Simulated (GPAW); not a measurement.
# Where the electrons go in TiAu

TiAu in the cubic space group Pm3̄m, a = 3.269 Å. The map shows the electron density less that of free, spherical, neutral atoms set at the same places, in a plane through a Au atom and its nearest Ti neighbour. It comes from a PBE density from GPAW (a 450 eV cutoff and 7 × 7 × 7 k-points). The geometry is the one relaxed with PBE. Red marks more electrons than in the free atoms, blue fewer; grey discs hide the 0.65 Å about each nucleus in or near the plane. Values under −0.09 e/Å³, found near nuclei, share the last colour.

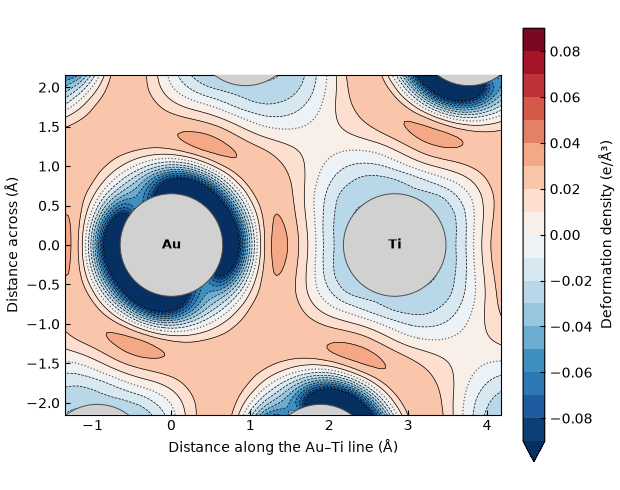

Au and Ti are 2.83 Å apart, and the deformation density between them is highest about halfway, at 0.037 e/Å³. There is no strong ridge between the nuclei, as is usual for metals, whose bonding electrons are spread over the whole crystal. The structure is taken as given: this run doesn't tell whether it is the form that the compound takes at room conditions.

Values given without a source come from calculations.

Measured cost: 5.5 s on 4 MPI ranks of Arm Neoverse V1, shared host (GPAW, SCF and density, PBE, TiAu, 2 atoms, k-mesh 7×7×7, cutoff 450 eV).
